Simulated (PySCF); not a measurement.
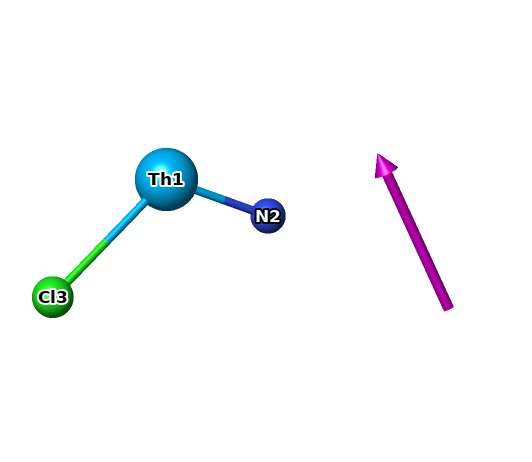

The arrow beside the molecule shows the direction of the dipole moment, from the negative to the positive end (its length means nothing). The species is neutral and a spin singlet. Computed geometry: PBE0/RSC97/def2-SVP with core potentials optimisation. Method: RKS-based PBE0, Th Stuttgart RSC 1997 with ECP60, N def2-SVP, Cl def2-SVP; scalar-relativistic core potentials; density fitting (PySCF 2.14.0).

Question: Estimate the dipole moment.

Answer: 7.25 D; it points from the side of N2 to the side of Th1 (the outermost atoms at the two ends).

The search tried a few shapes and spins; others may lie lower.

Timing: the PySCF run behind this (3 atoms in its input) took 41 s on 4 threads (processor not recorded).
